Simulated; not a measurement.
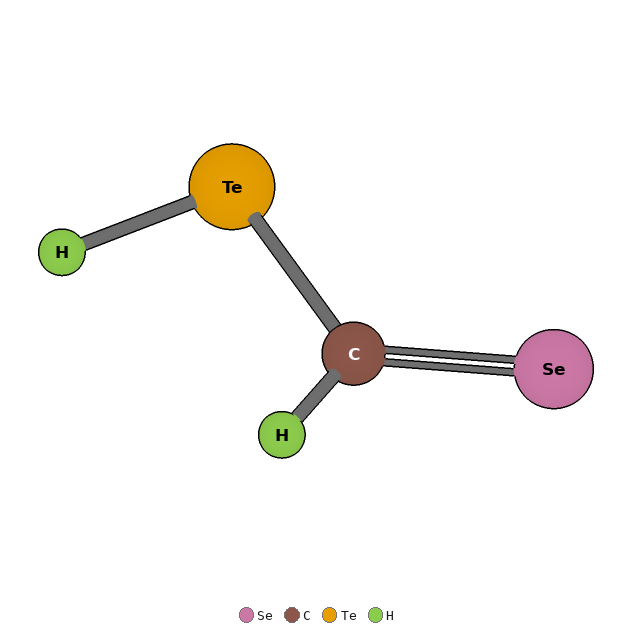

Sticks follow a distance rule. Harmonic vibrations computed with RKS PBE0-D4/def2-TZVP, core potentials on Te at a stationary point of the same level.

### How many imaginary frequencies does it have?

A minimum: no imaginary frequency, and the lowest mode lies at 141 cm⁻¹.

### How many vibrational modes are there, and where do they lie?

9 modes: 141, 282, 524, 684, 710, 915, 1173, 2131, 3146 cm⁻¹.

Time and hardware: the PBE0-D4/def2-TZVP vibrational analysis behind this (5 atoms in its input) took 64 s of wall time on 2 threads of Arm Neoverse V2. The host was shared with other jobs. The program was a development build.
